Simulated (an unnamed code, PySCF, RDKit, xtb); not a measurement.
# CH6AlFGe: a search for the lowest isomer

Task: start from the formula CH6AlFGe, draw up candidate structures, narrow them down in stages, and characterise the one that lies lowest at 298.15 K.

The funnel: GFN2-xTB relaxations, single points with a density functional, relaxations at PBE0-D3(BJ)/def2-SVP, harmonic vibrations, and a last energy at a higher level. All values are calculated.

7 further runs of the same task are left out: 7 set aside as unsound or not needed.

## (1) Possible bonding patterns

All bonding patterns within simple valence rules are listed by program: one Lewis structure each, at most two rings and one unusual centre or charged pair. O–O, O–halogen and N–halogen bonds and N–N–N chains are not drawn. That gives 15 candidates.

c082 F[C@H]([AlH2])[GeH3]; c224 [CH3][AlH2-][GeH+][F]; c239 F[CH2][GeH2][AlH2]; c340 F[CH2][GeH+][AlH3-]; c422 [CH3][Al]([F])[GeH3]; c434 [F][GeH2][CH2][AlH2]; c515 [CH3][Ge@H]([F])[AlH2]; c558 [CH3][GeH+][AlH2-][F]; c580 [CH3][Ge+]([F])[AlH3-]; c738 [CH3][AlH][GeH2][F]; c780 [CH3][GeH2][AlH][F]; c789 F[CH2][AlH2-][GeH2+]; c794 [CH3][Al@H-]([F])[GeH2+]; c886 F[CH2][AlH][GeH3]; c961 [F][AlH][CH2][GeH3].

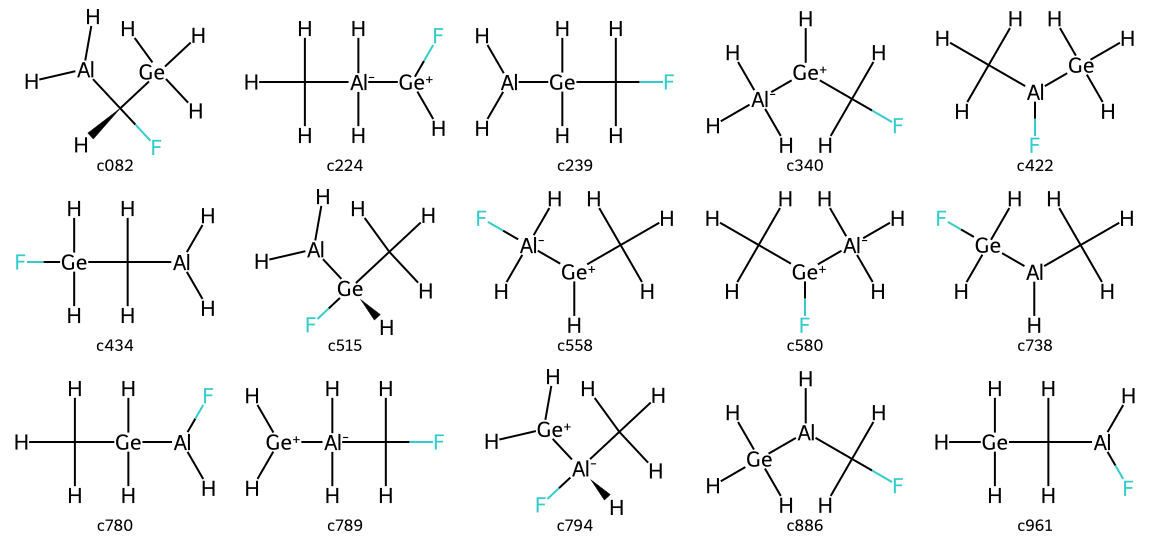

Structural formulas of the candidates.

Candidates are built by distance geometry, with a force field where one applies, in up to four conformers (letters a to d). 16 starts with atoms placed at random are added, to find patterns that the rules miss.

## (2) Search with GFN2-xTB

All 37 starts are relaxed the same way. One of them, c691 (atoms placed at random), in full:

start.xyz

```xyz
10
c691
C      1.346430     0.005140     0.789110
Al    -0.337590    -0.608450    -0.138420
F     -0.296900     0.948170     0.955600
Ge     0.917800    -1.137820    -1.671400
H      0.314120    -1.931560     0.498170
H      0.924360    -1.135110     0.886440
H     -0.364890    -2.209580    -1.135900
H      1.611890     1.363930     1.005860
H      2.545610    -0.188270     0.023290
H     -0.373850    -0.552150    -2.095900
```

The run is started by

```bash
$ xtb start.xyz --gfn 2 --opt
```

The log of the run, cut to the lines that bear on the results:

```text
* xtb version 6.7.1
[...]
          :  # basis functions                  34          :
[...]
          :  # electrons                        24          :
[...]
          :  Hamiltonian                  GFN2-xTB          :
[...]
          :  net charge                          0          :
          :  unpaired electrons                  0          :
[...]
   *** convergence criteria satisfied after 17 iterations ***
[...]
   *** GEOMETRY OPTIMIZATION CONVERGED AFTER 62 ITERATIONS ***
[...]
   *** convergence criteria satisfied after 3 iterations ***
[...]
         ::                     SUMMARY                     ::
         :::::::::::::::::::::::::::::::::::::::::::::::::::::
         :: total energy             -13.037071098736 Eh    ::
         :: gradient norm              0.000987365909 Eh/a0 ::
         :: HOMO-LUMO gap              3.765166643488 eV    ::
         ::.................................................::
         :: SCC energy               -13.118100478155 Eh    ::
         :: -> isotropic ES            0.031502436860 Eh    ::
         :: -> anisotropic ES          0.000269741986 Eh    ::
         :: -> anisotropic XC          0.002623508153 Eh    ::
         :: -> dispersion             -0.006261356688 Eh    ::
         :: repulsion energy           0.081029379420 Eh    ::
         :: add. restraining           0.000000000000 Eh    ::
         :: total charge               0.000000000000 e     ::
         :::::::::::::::::::::::::::::::::::::::::::::::::::::
[...]
        12        2.0000           -0.3958924             -10.7728 (HOMO)
        13                         -0.2575251              -7.0076 (LUMO)
[...]
          | TOTAL ENERGY              -13.037071098736 Eh   |
          | GRADIENT NORM               0.000987365909 Eh/α |
          | HOMO-LUMO GAP               3.765166643488 eV   |
           -------------------------------------------------
[...]
```

## (3) Distinct minima at GFN2-xTB

37 of the 37 relaxations converged; 7 ended on a minimum already found. 30 distinct structures remain, the lowest 22 here:

| label | start | SMILES after | spin | energy (kcal/mol) | note |
| --- | --- | --- | --- | --- | --- |
| c691 | random | [CH3][Ge][AlH3][F] ‡ | singlet | 0.0 |  |
| c580a | drawn | [CH3][Ge][AlH3][F] ‡ | singlet | 3.9 | bonds changed |
| c515a | drawn | [CH3][Ge][AlH3][F] ‡ | singlet | 4.3 | bonds changed |
| c794a | drawn | [CH3][Al]1([F])[H][GeH][H]1 ‡ | singlet | 11.4 | H-bridged |
| c780a | drawn | [CH3][GeH2][AlH][F] | singlet | 19.6 |  |
| c780b | drawn | [CH3][GeH2][AlH][F] | singlet | 20.5 |  |
| c880 | random | [AlH3].[CH3][Ge][F] ‡ | singlet | 24.9 | loosely bound |
| c422b | drawn | [CH3][Al]([F])[GeH3] | singlet | 25.8 |  |
| c961b | drawn | [F][AlH][CH2][GeH3] | singlet | 27.7 |  |
| c884 | random | [CH4].[F][AlH][GeH] ‡ | singlet | 28.4 | fell apart |
| c738a | drawn | [CH3][AlH][F].[GeH2] ‡ | singlet | 30.2 | fell apart |
| c949 | random | [F][AlH2]1[CH2][Ge]1.[H][H] ‡ | singlet | 41.7 | loosely bound |
| c308 | random | [F][AlH2]1[CH2][Ge]1.[H][H] ‡ | singlet | 42.6 | fell apart |
| c310 | random | [CH3][GeH][Al][F].[H][H] ‡ | singlet | 44.3 | fell apart |
| c329 | random | [F][Ge][CH2][AlH2].[H][H] ‡ | singlet | 54.1 | loosely bound |
| c738b | drawn | [CH3][AlH][GeH2][F] | singlet | 55.2 |  |
| c434a | drawn | [F][GeH2][CH2][AlH2] | singlet | 56.4 |  |
| c434b | drawn | [F][GeH2][CH2][AlH2] | singlet | 56.4 |  |
| c198 | random | [F][Ge][CH2][AlH2].[H][H] ‡ | singlet | 56.5 | fell apart |
| c340a | drawn | [F][CH2][Ge]1[H][AlH2][H]1 ‡ | singlet | 65.7 |  |
| c789a | drawn | [F][CH2][AlH2]1[H][GeH]1 ‡ | singlet | 71.3 | bonds changed |
| c239a | drawn | [CH2]1[F][AlH2][GeH2]1 ‡ | singlet | 71.6 | bonds changed |

‡ marks the bonded skeleton alone, with all bonds drawn single: no Lewis structure was assigned that passes a check against the bond lengths.

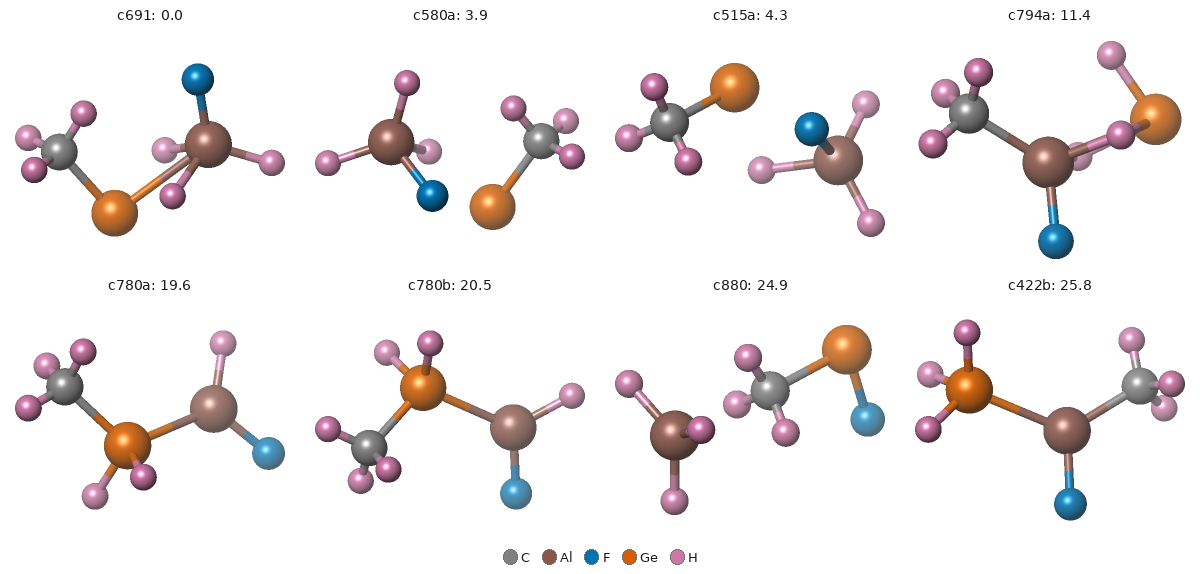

The 8 lowest minima that did not fall apart, with their GFN2-xTB energies in kcal/mol.

## (4) Single points on the low minima

A choice of the minima (the low ones first, few conformers of a pattern, up to a cap) and the lowest that fell apart get a single point at r2SCAN-D4/def2-SVP on the tight-binding geometry, and one at HF/STO-3G for comparison. The lowest singlets are also tried as triplets at the same geometry (label ending in t). The first, c691:

input.yaml

```yaml
crystal:
  periodic: [false, false, false]
  atoms:
    - {symbol: C, position_ang: [2.193734, 0.095886, -0.049415]}
    - {symbol: Al, position_ang: [-0.971596, -1.130473, 0.047976]}
    - {symbol: F, position_ang: [-0.945057, -0.516163, 1.580501]}
    - {symbol: Ge, position_ang: [1.208525, -0.876403, -1.517013]}
    - {symbol: H, position_ang: [-2.255252, -1.825327, -0.419009]}
    - {symbol: H, position_ang: [1.569324, 0.189953, 0.840370]}
    - {symbol: H, position_ang: [0.385333, -2.110469, -0.175563]}
    - {symbol: H, position_ang: [2.480600, 1.095753, -0.377393]}
    - {symbol: H, position_ang: [3.103639, -0.440054, 0.220219]}
    - {symbol: H, position_ang: [-0.482270, 0.071597, -1.033822]}
basis:
  gaussian:
    orbitals: def2-SVP
hamiltonian:
  xc: r2scan
  dispersion: d4
scf:
  lower_state_search: "off"
```

The run is started by

```bash
$ dft run input.yaml --threads 2 --pin off --max-ram 4350MiB --events-out events.jsonl --progress --plain --runs-dir runs
```

The log of the run, cut to the lines that bear on the results:

```text
Warning: RAYON_NUM_THREADS=2 ignored (pool sized by the plan → 2); use --threads N
Functional definition: r2SCAN
  name "r2SCAN"
[...]
1198 factors; their error is unknown
[...]
mean field -66953.22581124 eV, -2460.4856660368 hartree, gradient 3.4e-6 eV, S^2 0.000000; 0 other end points of the search recorded, 0 dependent functions left out
reference -66953.22582355 eV, -2460.4856664889 hartree; 33, 33 occupied and 75, 75 virtual orbitals, 1198 factors
Total energy: -66953.27525385 eV, -2460.4874830189 hartree
Checks for a lower state left out: stability, starts, cluster_reference, orbital_swaps, neighbouring_geometries, increment
```

Run time: 1.9 s. Hardware: 2 threads of Arm Neoverse V2, shared host.

Relative energies in kcal/mol, each column from its lowest structure that stays in one piece:

| label | SMILES | spin | GFN2-xTB | HF/STO-3G | r2SCAN-D4/def2-SVP |
| --- | --- | --- | --- | --- | --- |
| c422b | [CH3][Al]([F])[GeH3] | singlet | 25.8 | 0.0 | 0.0 |
| c780a | [CH3][GeH2][AlH][F] | singlet | 19.6 | 8.9 | 7.3 |
| c780b | [CH3][GeH2][AlH][F] | singlet | 20.5 | 8.5 | 7.3 |
| c794a | [CH3][Al]1([F])[H][GeH][H]1 ‡ | singlet | 11.4 | 73.4 | 9.2 |
| c961b | [F][AlH][CH2][GeH3] | singlet | 27.7 | 14.6 | 11.1 |
| c691 | [CH3][Ge][AlH3][F] ‡ | singlet | 0.0 | 84.6 | 21.4 |
| c580a | [CH3][Ge][AlH3][F] ‡ | singlet | 3.9 | 72.8 | 28.7 |
| c515a | [CH3][Ge][AlH3][F] ‡ | singlet | 4.3 | 88.0 | 35.4 |
| c884 | [CH4].[F][AlH][GeH] ‡ | singlet | 28.4 | 95.9 | 42.2 |
| c880 | [AlH3].[CH3][Ge][F] ‡ | singlet | 24.9 | 109.2 | 65.0 |
| c422bt | [CH3][Al]([F])[GeH3] | triplet | – | – | 100.7 |
| c780at | [CH3][GeH2][AlH][F] | triplet | – | – | 101.2 |

‡ marks the bonded skeleton alone, with all bonds drawn single: no Lewis structure was assigned that passes a check against the bond lengths.

## (5) A second chance for lost patterns

Some ordinary bonding patterns rearranged or fell apart under GFN2-xTB. Their starts are relaxed at r2SCAN-D4/def2-SVP instead (label ending in r). The first, c082ar:

input.yaml

```yaml
crystal:
  periodic: [false, false, false]
  atoms:
    - {symbol: C, position_ang: [0.224592, 1.222380, -0.694692]}
    - {symbol: Al, position_ang: [1.259138, -0.424370, -1.013693]}
    - {symbol: F, position_ang: [0.069172, 1.913783, -1.909810]}
    - {symbol: Ge, position_ang: [-1.546512, 0.803746, 0.031030]}
    - {symbol: H, position_ang: [0.772635, 1.876327, 0.029618]}
    - {symbol: H, position_ang: [2.665783, -0.640086, -0.258887]}
    - {symbol: H, position_ang: [0.756409, -1.588904, -2.013939]}
    - {symbol: H, position_ang: [-2.366681, 2.055634, 0.278984]}
    - {symbol: H, position_ang: [-2.283528, -0.174026, -0.989536]}
    - {symbol: H, position_ang: [-1.342083, 0.044442, 1.386840]}
basis:
  gaussian:
    orbitals: def2-SVP
hamiltonian:
  xc: r2scan
  dispersion: d4
relax:
  f_tol: 0.01
scf:
  lower_state_search: off
```

The run is started by

```bash
$ dft run input.yaml --threads 2 --pin off --max-ram 4350MiB --events-out events.jsonl --progress --plain --runs-dir runs
```

The log of the run, cut to the lines that bear on the results:

```text
Warning: RAYON_NUM_THREADS=2 ignored (pool sized by the plan → 2); use --threads N
[...]
[... 2 set-up lines as earlier in the session ...]
[...]
1198 factors; their error is unknown
[...]
mean field -66950.43920556 eV, -2460.3832601668 hartree, gradient 3.9e-6 eV, S^2 0.000000; 0 other end points of the search recorded, 0 dependent functions left out
[...]
reference -66950.43921827 eV, -2460.3832606339 hartree; 33, 33 occupied and 75, 75 virtual orbitals, 1198 factors
[...]
Atom 6 at     1.459660    -1.010005    -2.579092 Å, force    -0.000505     0.001618     0.003369 eV/Å
Atom 7 at    -2.353629     2.044049     0.170980 Å, force     0.001605    -0.006341    -0.000145 eV/Å
Atom 8 at    -2.227330    -0.344462    -0.556847 Å, force     0.000013     0.003149     0.001179 eV/Å
Atom 9 at    -1.162259     0.341297     1.603674 Å, force     0.000580     0.002895    -0.005434 eV/Å
Dipole moment:     0.125289    -0.024104     0.247328 e Å
Checks for a lower state left out: stability, starts, cluster_reference, orbital_swaps, neighbouring_geometries, increment
```

It took 36 s on 2 threads of Arm Neoverse V2, shared host.

Energies at r2SCAN-D4/def2-SVP after that relaxation, from the lowest structure of the screen (which was not relaxed at this level):

| label | SMILES | spin | energy (kcal/mol) |
| --- | --- | --- | --- |
| c082ar | F[C@H]([AlH2])[GeH3] | singlet | 82.4 |
| c515ar | [CH3][Ge@H]([F])[AlH2] | singlet | 37.2 |

## (6) Third filter: density-functional geometries

5 candidates are relaxed at PBE0-D3(BJ)/def2-SVP (chosen among the lowest in one piece). The first, c422b:

input.yaml

```yaml
crystal:
  periodic: [false, false, false]
  atoms:
    - {symbol: C, position_ang: [0.052835, -0.753333, 2.165464]}
    - {symbol: Al, position_ang: [-1.745775, -0.548732, 1.358210]}
    - {symbol: F, position_ang: [-2.969548, -1.538320, 1.873826]}
    - {symbol: Ge, position_ang: [-2.421947, 1.043197, -0.341097]}
    - {symbol: H, position_ang: [0.096217, -0.347764, 3.182327]}
    - {symbol: H, position_ang: [0.843385, -0.258270, 1.595465]}
    - {symbol: H, position_ang: [0.324354, -1.810848, 2.252269]}
    - {symbol: H, position_ang: [-2.116169, 0.705756, -1.779822]}
    - {symbol: H, position_ang: [-3.901551, 1.329885, -0.417117]}
    - {symbol: H, position_ang: [-1.850525, 2.436040, -0.241759]}
basis:
  gaussian:
    orbitals: def2-SVP
hamiltonian:
  xc: pbe0
  dispersion: d3bj
scf:
  lower_state_search: off
relax:
  f_tol: 0.003
```

The run is started by

```bash
$ dft run input.yaml --threads 2 --pin off --max-ram 4350MiB --events-out events.jsonl --progress --plain --runs-dir runs
```

The log of the run, cut to the lines that bear on the results:

```text
Warning: RAYON_NUM_THREADS=2 ignored (pool sized by the plan → 2); use --threads N
[...]
Functional definition: PBE0
  name "PBE0"
[...]
1138 factors; integrals over basis functions are off by at most 3.7e-4 eV
[...]
mean field -66942.62583503 eV, -2460.0961240957 hartree, gradient 5.5e-6 eV, S^2 0.000000; 0 other end points of the search recorded, 0 dependent functions left out
[...]
Atom 6 at     0.308866    -1.799142     2.218918 Å, force     0.000130    -0.000090    -0.000369 eV/Å
Atom 7 at    -2.038227     0.600049    -1.771406 Å, force    -0.000447    -0.000187    -0.000222 eV/Å
Atom 8 at    -3.957982     1.339096    -0.382228 Å, force     0.000596    -0.000368    -0.000031 eV/Å
Atom 9 at    -1.740063     2.445280    -0.156434 Å, force     0.000339    -0.000690     0.000040 eV/Å
Dipole moment:     0.347049     0.098462     0.034223 e Å
Checks for a lower state left out: stability, starts, cluster_reference, orbital_swaps, neighbouring_geometries, increment
```

Wall time 17 s (2 threads of Arm Neoverse V2, shared host).

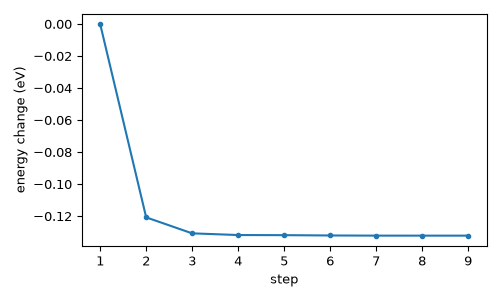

Energy along the run, all evaluated steps.

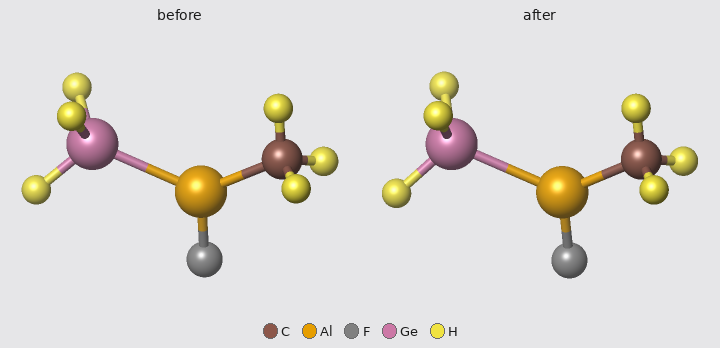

Before and after, at one scale.

After the run. Bond lengths: C1–Al2 1.943 Å, Al2–F3 1.674 Å, Al2–Ge4 2.467 Å, C1–H5 1.104 Å, C1–H6 1.101 Å, C1–H7 1.102 Å, Ge4–H8 1.545 Å, Ge4–H9 1.541 Å, Ge4–H10 1.544 Å. Some angles: C1–Al2–F3 117.1°, C1–Al2–Ge4 126.6°, F3–Al2–Ge4 116.3°, Al2–C1–H5 109.9°, Al2–C1–H6 112.8°, Al2–C1–H7 111.2°, Al2–Ge4–H8 110.9°, Al2–Ge4–H9 113.3°, Al2–Ge4–H10 111.4°, H5–C1–H6 107.4°.

[end of part 1 of 3]
